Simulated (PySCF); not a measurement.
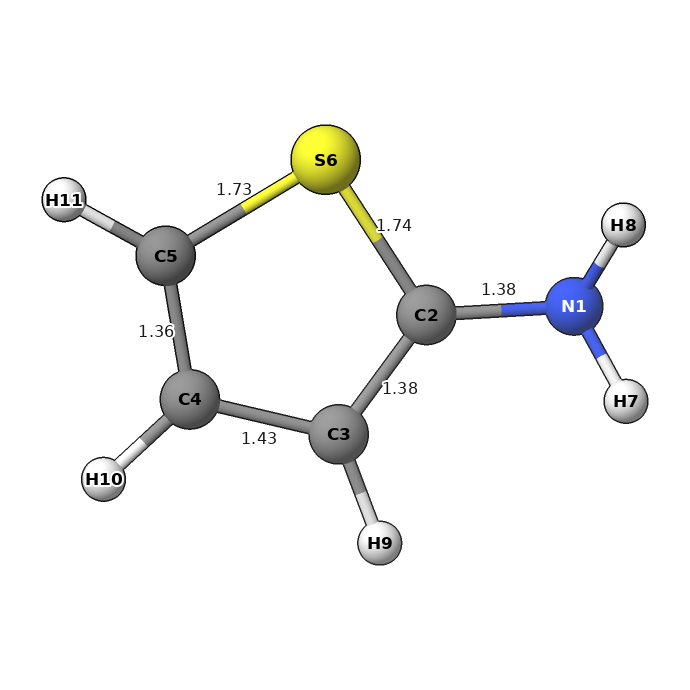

The numbers beside the sticks are distances in Å. Sticks don't show bond order. Computed geometry: PBE0-D3(BJ)/def2-SVP optimisation. No frequency run is at hand to confirm it as a minimum.

Which of the marked bonds are single, double, triple or aromatic?

N1–C2 single; C2–C3 aromatic; C2–S6 aromatic; C3–C4 aromatic; C4–C5 aromatic; C5–S6 aromatic.

Write the SMILES.

Nc1cccs1

Timing: the PBE0-D3(BJ)/def2-SVP geometry optimisation behind this (11 atoms in its input) needed 74 s on one thread of Intel Xeon Platinum 8488C, with a peak memory of 0.47 GiB. The host was shared, so the time is rough.
